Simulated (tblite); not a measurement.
Geometry relaxation, with input and output: C$_{3}$H$_{12}$N$_{2}$Si

- system: C$_{3}$H$_{12}$N$_{2}$Si, SMILES CCN(C)[SiH2]N
- method: GFN2-xTB geometry optimisation, gas phase (tblite 0.8.0)

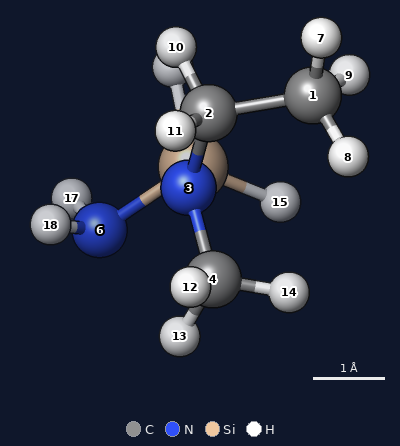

*The structure as given in the input (ball-and-stick view, seen at a tilt; atoms are numbered from 1 in the order of the input).*

Bond lengths as drawn: C–C 1.52 Å, C–H 1.09 to 1.11 Å, C–N 1.47 to 1.49 Å, H–N 1.01 to 1.02 Å, H–Si 1.46 to 1.48 Å and N–Si 1.69 to 1.71 Å.

Results in brief

| quantity | value |
| --- | --- |
| outcome | converged |
| total energy | −548.4686 eV |
| hardware | 1 CPU thread, shared host |
| wall time | 0.69 s |
| peak memory | 0.18 GiB |

Input file
```
{"job": {"xc": "GFN2-xTB", "basis": "xTB", "kind": "relax"}, "charge": 0, "multiplicity": 1}
C     -2.095100     0.672900     0.366200
C     -0.883700     0.910300    -0.525500
N      0.222900    -0.071100    -0.320000
C     -0.183800    -1.371900    -0.862400
Si     1.325800     0.060400     0.974600
N      2.752400    -0.382300     0.189900
H     -2.846300     1.461000     0.175900
H     -2.573100    -0.282300     0.160900
H     -1.842400     0.707200     1.431700
H     -0.510600     1.923300    -0.337300
H     -1.196600     0.901600    -1.569500
H     -0.687300    -1.289400    -1.823300
H      0.682900    -2.021400    -1.018900
H     -0.851600    -1.908100    -0.170800
H      0.999200    -0.865400     2.059300
H      1.457400     1.475500     1.378500
H      3.533000     0.109900     0.632800
H      2.688100    -0.023900    -0.753800
```

The first line tells a small driver script what to run in tblite; the rest is the geometry in Å.

Launched with:
```bash
OMP_NUM_THREADS=1 python <driver script> task.json out
```

Output
```
step      E/eV     max force
  0    -548.02953    2.776
  1    -548.16516    0.831
  2    -548.19949    0.564
  3    -548.25684    0.433
  4    -548.28040    0.484
  5    -548.31758    0.490
  6    -548.34114    0.313
  7    -548.35702    0.288
  8    -548.36864    0.267
  9    -548.38040    0.232
 10    -548.38868    0.244
 11    -548.39405    0.155
 12    -548.39791    0.176
 13    -548.40119    0.160
 14    -548.40387    0.116
 15    -548.40581    0.089
 16    -548.40739    0.103
 17    -548.40909    0.104
 18    -548.41093    0.106
 19    -548.41259    0.091
 20    -548.41398    0.091
 21    -548.41525    0.083
 22    -548.41651    0.093
 23    -548.41775    0.088
 24    -548.41901    0.080
 25    -548.42045    0.101
 26    -548.42228    0.106
 27    -548.42456    0.126
 28    -548.42719    0.127
 29    -548.42998    0.129
 30    -548.43287    0.148
 31    -548.43530    0.139
 32    -548.43685    0.147
 33    -548.43780    0.135
 34    -548.43888    0.069
 35    -548.44009    0.079
 36    -548.44127    0.077
 37    -548.44227    0.069
 38    -548.44288    0.083
 39    -548.44347    0.054
 40    -548.44407    0.060
 41    -548.44446    0.039
 42    -548.44471    0.039
 43    -548.44500    0.046
 44    -548.44543    0.058
 45    -548.44598    0.057
 46    -548.44652    0.062
 47    -548.44697    0.058
 48    -548.44739    0.064
 49    -548.44785    0.061
 50    -548.44831    0.063
 51    -548.44872    0.042
 52    -548.44907    0.049
 53    -548.44949    0.050
 54    -548.45002    0.054
 55    -548.45058    0.051
 56    -548.45107    0.049
 57    -548.45151    0.053
 58    -548.45209    0.068
 59    -548.45288    0.081
 60    -548.45383    0.083
 61    -548.45480    0.087
 62    -548.45584    0.072
 63    -548.45706    0.087
 64    -548.45836    0.091
 65    -548.45964    0.098
 66    -548.46090    0.096
 67    -548.46218    0.079
 68    -548.46335    0.063
 69    -548.46412    0.057
 70    -548.46447    0.055
 71    -548.46459    0.049
 72    -548.46491    0.040
 73    -548.46517    0.031
 74    -548.46548    0.040
 75    -548.46580    0.056
 76    -548.46614    0.048
 77    -548.46652    0.036
 78    -548.46680    0.035
 79    -548.46701    0.030
 80    -548.46718    0.030
 81    -548.46737    0.032
 82    -548.46757    0.034
 83    -548.46776    0.030
 84    -548.46791    0.023
 85    -548.46804    0.021
 86    -548.46813    0.021
 87    -548.46820    0.021
 88    -548.46827    0.016
 89    -548.46834    0.019
 90    -548.46841    0.015
 91    -548.46844    0.011
 92    -548.46846    0.010
 93    -548.46847    0.008
 94    -548.46848    0.007
 95    -548.46849    0.006
 96    -548.46849    0.007
 97    -548.46850    0.005
 98    -548.46850    0.005
 99    -548.46851    0.005
100    -548.46851    0.008
101    -548.46852    0.008
102    -548.46852    0.004
103    -548.46852    0.003
104    -548.46852    0.004
105    -548.46853    0.005
106    -548.46853    0.005
107    -548.46853    0.005
108    -548.46854    0.005
109    -548.46854    0.005
110    -548.46855    0.006
111    -548.46855    0.006
112    -548.46855    0.005
113    -548.46856    0.004
114    -548.46856    0.006
115    -548.46856    0.006
116    -548.46857    0.008
117    -548.46858    0.006
118    -548.46858    0.004
119    -548.46858    0.004
120    -548.46858    0.005
121    -548.46859    0.005
122    -548.46859    0.003
123    -548.46859    0.003
```

Trajectory as extended XYZ (Å, eV, eV/Å), 6 of the 12 frames kept, from step=0 to step=123
```
18
Properties=species:S:1:pos:R:3:forces:R:3 step=0 energy=-548.02953
C    -2.0951    0.6729    0.3662   -0.5810   0.3650   0.1710
C    -0.8837    0.9103   -0.5255    0.8480  -0.3410   0.6010
N     0.2229   -0.0711   -0.3200   -2.2660   0.4850  -1.5280
C    -0.1838   -1.3719   -0.8624    0.4280  -0.1720   0.6130
Si    1.3258    0.0604    0.9746   -1.3060   0.4560   0.9060
N     2.7524   -0.3823    0.1899    1.8840   0.3170  -0.2410
H    -2.8463    1.4610    0.1759    0.3240  -0.3190   0.0780
H    -2.5731   -0.2823    0.1609    0.0950  -0.0160  -0.0320
H    -1.8424    0.7072    1.4317    0.1230  -0.0100  -0.3100
H    -0.5106    1.9233   -0.3373    0.2020  -0.2150   0.1510
H    -1.1966    0.9016   -1.5695    0.0500  -0.2650  -0.1480
H    -0.6873   -1.2894   -1.8233   -0.0260   0.3290   0.0000
H     0.6829   -2.0214   -1.0189    0.0750   0.2850   0.1640
H    -0.8516   -1.9081   -0.1708    0.0270   0.1050  -0.1180
H     0.9992   -0.8654    2.0593    0.1700   0.0650   0.1530
H     1.4574    1.4755    1.3785   -0.3930  -0.1340   0.1250
H     3.5330    0.1099    0.6328    0.0040  -0.6620  -0.3460
H     2.6881   -0.0239   -0.7538    0.3430  -0.2740  -0.2420
18
Properties=species:S:1:pos:R:3:forces:R:3 step=22 energy=-548.41651
C    -2.1459    0.6902    0.3790   -0.0240   0.0030   0.0210
C    -0.9319    0.9196   -0.5187    0.0580  -0.0240   0.0040
N     0.1326   -0.0390   -0.3534   -0.0010  -0.0010   0.0410
C    -0.1757   -1.3579   -0.8488    0.0000   0.0050   0.0180
Si    1.2959    0.1161    0.9087   -0.0120   0.0380   0.0550
N     2.7915   -0.3263    0.1724    0.0020  -0.0180  -0.0060
H    -2.8817    1.4720    0.2098   -0.0370  -0.0070  -0.0070
H    -2.6043   -0.2721    0.1689   -0.0270  -0.0110   0.0000
H    -1.8451    0.7134    1.4232    0.0290  -0.0190   0.0170
H    -0.5198    1.9075   -0.3068   -0.0110   0.0300  -0.0270
H    -1.2503    0.9008   -1.5692   -0.0160   0.0070  -0.0030
H    -0.6370   -1.2852   -1.8375    0.0170  -0.0090  -0.0010
H     0.7440   -1.9331   -0.9294    0.0000   0.0190   0.0020
H    -0.8585   -1.9032   -0.1865   -0.0240  -0.0200  -0.0390
H     1.1628   -0.8300    2.0286   -0.0390   0.0720  -0.0150
H     1.1697    1.5018    1.3900    0.0340  -0.0590  -0.0290
H     3.6463   -0.1359    0.6688   -0.0280  -0.0470  -0.0510
H     2.8989   -0.1324   -0.8108    0.0800   0.0420   0.0200
18
Properties=species:S:1:pos:R:3:forces:R:3 step=44 energy=-548.44543
C    -2.1808    0.6667    0.4163    0.0040  -0.0160   0.0010
C    -0.9822    0.9050   -0.5059   -0.0340   0.0250   0.0100
N     0.1056   -0.0235   -0.3377   -0.0030   0.0170  -0.0190
C    -0.1518   -1.3382   -0.8705    0.0100  -0.0010   0.0020
Si    1.3165    0.1840    0.8666    0.0090  -0.0460  -0.0350
N     2.7778   -0.3788    0.1377   -0.0420  -0.0110  -0.0170
H    -2.9211    1.4502    0.2692    0.0170  -0.0080   0.0190
H    -2.6526   -0.2899    0.2065    0.0230  -0.0190  -0.0060
H    -1.8555    0.6736    1.4540    0.0050   0.0120  -0.0050
H    -0.5948    1.9091   -0.3215   -0.0060   0.0140   0.0010
H    -1.3236    0.8600   -1.5491    0.0220   0.0000   0.0070
H    -0.5030   -1.2633   -1.9042    0.0000   0.0180   0.0050
H     0.7705   -1.9110   -0.8554    0.0320  -0.0130  -0.0010
H    -0.9041   -1.8865   -0.2918   -0.0140   0.0080  -0.0010
H     1.1794   -0.6699    2.0552   -0.0070   0.0320   0.0170
H     1.2675    1.6040    1.2371   -0.0090  -0.0050  -0.0140
H     3.5839   -0.5075    0.7248    0.0140   0.0080   0.0280
H     3.0595    0.0222   -0.7433   -0.0220  -0.0130   0.0070
18
Properties=species:S:1:pos:R:3:forces:R:3 step=78 energy=-548.46680
C    -2.1441    0.5691    0.5017    0.0060   0.0000   0.0010
C    -1.0309    0.9244   -0.4864   -0.0040  -0.0040  -0.0070
N     0.1243    0.0657   -0.4122    0.0010  -0.0100   0.0170
C    -0.0895   -1.2409   -0.9855    0.0010   0.0060  -0.0030
Si    1.3035    0.2944    0.8178   -0.0130  -0.0140   0.0130
N     2.6887   -0.5692    0.2578    0.0160  -0.0040   0.0100
H    -2.9665    1.2742    0.4089    0.0090   0.0100   0.0060
H    -2.5290   -0.4302    0.3134    0.0060   0.0060  -0.0160
H    -1.7583    0.6034    1.5174    0.0030   0.0190   0.0040
H    -0.7013    1.9481   -0.2939   -0.0110  -0.0110   0.0080
H    -1.4276    0.8814   -1.5084   -0.0160   0.0090  -0.0100
H    -0.3668   -1.1429   -2.0399   -0.0080   0.0030  -0.0040
H     0.8280   -1.8174   -0.9129   -0.0040   0.0080  -0.0020
H    -0.8846   -1.7924   -0.4721    0.0110  -0.0300  -0.0150
H     1.0300   -0.3102    2.1296    0.0100  -0.0080   0.0320
H     1.4296    1.7509    0.9560   -0.0050   0.0170  -0.0210
H     3.4800   -0.6202    0.8776   -0.0130   0.0030  -0.0140
H     3.0058   -0.3820   -0.6805    0.0100  -0.0010   0.0010
18
Properties=species:S:1:pos:R:3:forces:R:3 step=100 energy=-548.46851
C    -2.1472    0.5698    0.5130   -0.0010  -0.0010   0.0010
C    -1.0378    0.9186   -0.4803    0.0020   0.0010  -0.0010
N     0.1161    0.0582   -0.4046    0.0000  -0.0020  -0.0010
C    -0.0823   -1.2386   -1.0040    0.0010  -0.0020  -0.0010
Si    1.3013    0.2991    0.8168   -0.0060   0.0050   0.0020
N     2.6811   -0.5844    0.2735    0.0030  -0.0010   0.0040
H    -2.9677    1.2772    0.4214    0.0000   0.0020  -0.0010
H    -2.5334   -0.4294    0.3279    0.0000  -0.0040  -0.0010
H    -1.7574    0.6092    1.5270    0.0020   0.0010   0.0020
H    -0.7066    1.9419   -0.2896    0.0000   0.0040   0.0010
H    -1.4388    0.8759   -1.5008    0.0000  -0.0030  -0.0010
H    -0.3608   -1.1218   -2.0565   -0.0020   0.0000   0.0020
H     0.8434   -1.8028   -0.9431    0.0000  -0.0010  -0.0030
H    -0.8687   -1.8160   -0.5051    0.0010   0.0020   0.0000
H     1.0379   -0.2687    2.1486   -0.0010  -0.0010   0.0000
H     1.4369    1.7599    0.9100    0.0000  -0.0020   0.0000
H     3.4683   -0.6313    0.8983    0.0000  -0.0010   0.0010
H     3.0068   -0.4104   -0.6643    0.0020   0.0010  -0.0030
18
Properties=species:S:1:pos:R:3:forces:R:3 step=123 energy=-548.46859
C    -2.1434    0.5703    0.5147    0.0000   0.0000   0.0000
C    -1.0374    0.9188   -0.4827   -0.0020   0.0000  -0.0010
N     0.1171    0.0588   -0.4096    0.0000   0.0020  -0.0010
C    -0.0837   -1.2386   -1.0069    0.0000   0.0000   0.0010
Si    1.2990    0.2983    0.8154    0.0000  -0.0010   0.0000
N     2.6815   -0.5840    0.2770   -0.0020   0.0000  -0.0010
H    -2.9656    1.2758    0.4232    0.0000   0.0010   0.0010
H    -2.5277   -0.4303    0.3331    0.0010   0.0000   0.0010
H    -1.7505    0.6135    1.5274   -0.0010   0.0000   0.0000
H    -0.7066    1.9429   -0.2948    0.0010  -0.0020   0.0000
H    -1.4418    0.8739   -1.5018    0.0000   0.0000  -0.0010
H    -0.3764   -1.1222   -2.0554    0.0020  -0.0010   0.0000
H     0.8449   -1.7993   -0.9580    0.0020  -0.0010  -0.0020
H    -0.8614   -1.8193   -0.4982   -0.0010   0.0000   0.0010
H     1.0309   -0.2707    2.1458    0.0000   0.0000   0.0010
H     1.4345    1.7589    0.9097    0.0000   0.0010   0.0010
H     3.4641   -0.6353    0.9071    0.0010   0.0000   0.0000
H     3.0140   -0.4052   -0.6576    0.0010  -0.0010   0.0000
```

Hardware: one thread of Intel Xeon Platinum 8488C. The machine was shared with other jobs.
